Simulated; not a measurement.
## In: single-point calculation

System: In (1 atom in the cell).
Method: DFT, PBEsol, all-electron LAPW, no spin polarisation.

Figures and captions count atoms from 1; the log counts them from 0 in places.

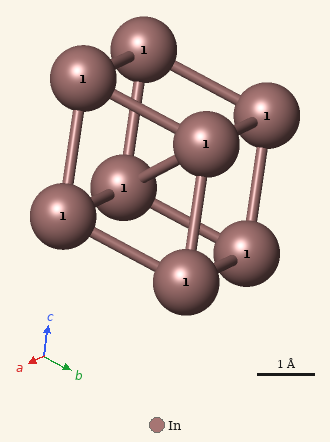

The structure as given in the input (ball-and-stick view of the cell of the calculation, seen slightly off an axis; atoms are numbered from 1 in the order of the input). An atom can appear more than once, as a periodic image. Near neighbours in the periodic cell (some may lie outside the picture): In has 8 In at 2.47 Å.

**Input**
```yaml
crystal:
  lattice:
    - [-1.4271737728, 1.4271737728, 1.4271737728]
    - [1.4271737728, -1.4271737728, 1.4271737728]
    - [1.4271737728, 1.4271737728, -1.4271737728]
  atoms:
    - { symbol: In, position: [0.0, 0.0, 0.0] }
kpoints:
  mp_grid: { grid: [13, 13, 13], shift: [0.5, 0.5, 0.5] }
scf:
  occupations: { method: fermi_dirac, width: 0.1 }
hamiltonian:
  xc: pbesol
  pseudopotentials: { kind: all_electron, lapw: { basis_error: 0.001 } }
output:
  forces: true
  stress: true
  eigenvalues: true
  populations: true
```

Machine: 1 thread of Arm Neoverse V1, 112 GiB of memory available, shared host.

Command:
```bash
dft run input.yaml --threads 1 --pin off --max-ram 2048MiB --backend cpu --events-out ev --progress --plain --runs-dir out
```

**Log**
```
In: projections on atomic orbitals take those of the free atom 1s2 2s2 2p6 3s2 3p6 3d10 4s2 4p6 4d10 5s2 5p1, of charge +0.00 (hamiltonian.pseudopotentials.projection_atoms)
LAPW: plane waves up to 9.536 Å⁻¹, error target 1.0e-3 eV per atom; small_component_spin mean_spin; In in spheres of 1.236 Å, 31 of its electrons in bands, Dirac shells [] (how accurate: hamiltonian.pseudopotentials.lapw.basis_error, Limitations)
Engine: dft, aarch64-unknown-linux-gnu
Pseudopotentials: kind: all_electron
Pseudopotential: In, LAPW, valence charge 31, lapw/all_electron/scalar/gaussian/In, Koelling and Harmon's equation, gaussian nucleus
Functional definition: PBEsol
  exchange = pbesol_x
  correlation = pbesol_c
Crystal: 1 atoms, lattice volume = 11.628 Å³
Basis set: ecut = 346.44256921295676 eV, 177 PW (Γ), exchange–correlation at level 2
Bands: 20, of which v1, the nominal top of the filled ones, is band 16 counted from 1 (15 counted from 0)
Symmetry: 48 space group operations
Space group: Im-3m (ITA 229), of the structure as read, at distance tolerance 2.3e-5 Å
k-points: 84 of 2197
Non-local potential: In, projectors of the file, none
Initial density: superposition of atomic densities (chi_scale 0.1, normalization cell)
Initial wavefunctions: plane waves of lowest kinetic energy (no species holds an atomic orbital)
Functional: x = pbesol(κ = 0.804, μ = 0.12345679012345678), c = pbesol(β = 0.046)
iter 1 solved again at ethr=9.97e-5 eV; its pass at ethr=1.00e-1 eV (dr2=3.09e-2 eV) is discarded
SCF iter   1: F=—  HF=-159968.344180 eV  |F-HF|=—  |Δ(HF+E_count)|=         —  Δρ=2.43e-2  dr2=3.11e-2  ethr=9.97e-5  ⟨swp⟩=3.0  Hψ=10729  notcnv=0
preconditioner: auto → Kerker (q_TF=auto, 3.213 Å⁻¹)  [metal: Δε(μ)=0.090 eV  Ē_g=26.207 eV  σ=0.100 eV  W_gap=0.21  n_scr=12 (ndim 8)  ℏωp=39.3 eV  f_vac=0.000  D(μ)=0.35/eV (n_scr^D=0)]
SCF iter   2: F=—  HF=-159968.208440 eV  |F-HF|=—  |Δ(HF+E_count)|=   1.36e-1  Δρ=1.10e-2  dr2=7.81e-3  ethr=9.97e-5  ⟨swp⟩=2.0  Hψ=4892  notcnv=0
SCF iter   3: F=—  HF=-159968.199399 eV  |F-HF|=—  |Δ(HF+E_count)|=   9.04e-3  Δρ=7.40e-3  dr2=4.04e-3  ethr=2.52e-5  ⟨swp⟩=2.0  Hψ=4586  notcnv=0
SCF iter   4: F=—  HF=-159968.197258 eV  |F-HF|=—  |Δ(HF+E_count)|=   2.14e-3  Δρ=2.77e-3  dr2=7.59e-4  ethr=1.30e-5  ⟨swp⟩=2.0  Hψ=4586  notcnv=0
iter 5 solved again at ethr=1.49e-7 eV; its pass at ethr=2.45e-6 eV (dr2=4.62e-5 eV) is discarded
SCF iter   5: F=—  HF=-159968.197329 eV  |F-HF|=—  |Δ(HF+E_count)|=   7.12e-5  Δρ=6.68e-4  dr2=4.61e-5  ethr=1.49e-7  ⟨swp⟩=2.0  Hψ=7918  notcnv=0
SCF iter   6: F=—  HF=-159968.197331 eV  |F-HF|=—  |Δ(HF+E_count)|=   1.50e-6  Δρ=1.36e-4  dr2=8.54e-7  ethr=1.49e-7  ⟨swp⟩=2.0  Hψ=4586  notcnv=0
SCF iter   7: F=-159968.197331 eV  HF=-159968.197331 eV  |F-HF|=7.28e-10  |Δ(HF+E_count)|=   1.97e-8  Δρ=1.31e-5  dr2=6.87e-9  ethr=2.76e-9  ⟨swp⟩=2.0  Hψ=4586  notcnv=0
SCF 1 converged in 7 iterations: F = -159968.197331 eV  dr2 = 6.87e-9
```

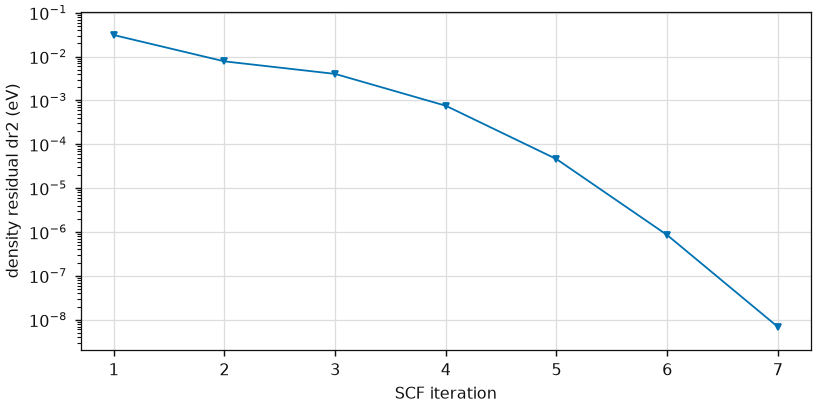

Convergence of the self-consistent field: density residual dr2 against the SCF iteration. The residual falls at every step.

```
SCF converged after 7 iterations
Free energy (F): -159968.197331 eV
Harris-Foulkes:  -159968.197331 eV  (|F-HF|=7.28e-10)
Internal energy: -159968.186853 eV  (E = F + TS)
E sigma→0 (E₀):  -159968.192092 eV
Entropy (-TS):   -0.010477 eV (-10.477 meV/atom)
Fermi energy:    35.824453 eV
--- Per-component energies (eV) ---
  E_band       = -4088.078663
  E_kinetic    = 167950.881112
  E_xc         = -4289.428563
  E_electrostatic = -323629.639403  (all electrons and nuclei)
  E_smearing   = -0.010477  (= −TS)
  E_closure    = 0.000000  (closes the sum)
  E_atoms      = -159970.595489  (free atoms, spherical and without spin; not in F)
  Σ components = -159968.197331   (vs F -159968.197331, Δ=0.00e0)
  Basis errors (estimates in eV, not in F): energy 2.4e-4 per atom: plane waves 2.3e-4 (1.2e-4 summed), levels above the bands 3.9e-80, relativity 1.8e-8, radial functions 6.8e-6, core shells 8.2e-8; eigenvalues (radial functions only) 3.1e-5; not estimated: angular momenta, meshes, grids; target (lapw.basis_error) 1.0e-3; muffin-tin radii In 1.236 Å
--- Forces (eV/Å), atoms counted from 1 ---
  atom   1  In    -0.00000000     0.00000000     0.00000000
  max |Σ_I F_I| component: 2.47e-32 eV/Å
--- Stress (GPa, compression-positive) ---
      266.762901       0.000000      -0.000000
        0.000000     266.762901       0.000000
       -0.000000       0.000000     266.762901
  P = ⅓ Tr σ = 266.7629 GPa (2667.629 kbar)
--- Band table (eV; the first three rows and the last of 84) ---
  k-point 0: bands = ["-394.6196", "-394.6196", "-394.6196", "-394.6191", "-394.6191", "-82.1606", "-40.6091", "-40.5818", "-40.5818", "17.2379", "17.2379", "17.3518", "17.7280", "18.9352", "18.9352", "48.1912", "48.1912", "48.9671", "55.1914", "55.9922"]
  k-point 1: bands = ["-394.6196", "-394.6196", "-394.6196", "-394.6191", "-394.6191", "-82.1535", "-40.6600", "-40.5986", "-40.5815", "17.0843", "17.1469", "17.6896", "18.6164", "18.8697", "18.9608", "46.3501", "47.5160", "49.5417", "51.9692", "55.0709"]
  k-point 2: bands = ["-394.6196", "-394.6196", "-394.6196", "-394.6191", "-394.6191", "-82.1435", "-40.7279", "-40.6258", "-40.5811", "16.8787", "16.9123", "18.2673", "18.7381", "18.9950", "20.1661", "43.1736", "46.2656", "49.4925", "50.3259", "55.1971"]
  k-point 83: bands = ["-394.6196", "-394.6196", "-394.6196", "-394.6191", "-394.6191", "-82.0825", "-40.8208", "-40.8208", "-40.8208", "15.8196", "15.8196", "19.8778", "19.8778", "19.8778", "35.9310", "35.9310", "35.9310", "43.3923", "43.3923", "45.1280"]
--- Löwdin populations: 1 site ---
  site symbol       q [e]
     0     In     48.9722
  spilling = 0.000567 (of n_electrons = 49.000000)
```

**File populations.tsv**
```
# site	symbol	l	j	q
# orbitals = lowdin
# n_electrons = 49.000000
# spilling = 0.000567
# projection_atom_In: 1s2 2s2 2p6 3s2 3p6 3d10 4s2 4p6 4d10 5s2 5p1
0	In	0_1S	-	1.999992
0	In	0_2S	-	1.999677
0	In	0_3S	-	1.995087
0	In	0_4S	-	1.939234
0	In	0_5S	-	1.005057
0	In	1_2P	-	5.999997
0	In	1_3P	-	5.999614
0	In	1_4P	-	5.963567
0	In	1_5P	-	2.141925
0	In	2_3D	-	9.999992
0	In	2_4D	-	9.928077
```

**Summary**

| quantity | value |
| --- | --- |
| outcome | converged |
| space group (tolerance 0.01 Å) | Im-3m (229) |
| electrons in bands (core shells apart) | 31 |
| free energy | −159968.1973 eV |
| Fermi energy | 35.824 eV |
| pressure | 266.76 GPa |
| largest force (length of the vector) | under 0.001 eV/Å |
| wall time | 9.8 s |
| peak memory | 0.28 GiB |

Settings chosen away from the usual ones: kpoints.mp_grid.grid = [13, 13, 13], kpoints.mp_grid.shift = [0.5, 0.5, 0.5]. These settings are looser than, or depart from, a standard set-up, so the numbers are not reference values for this system.
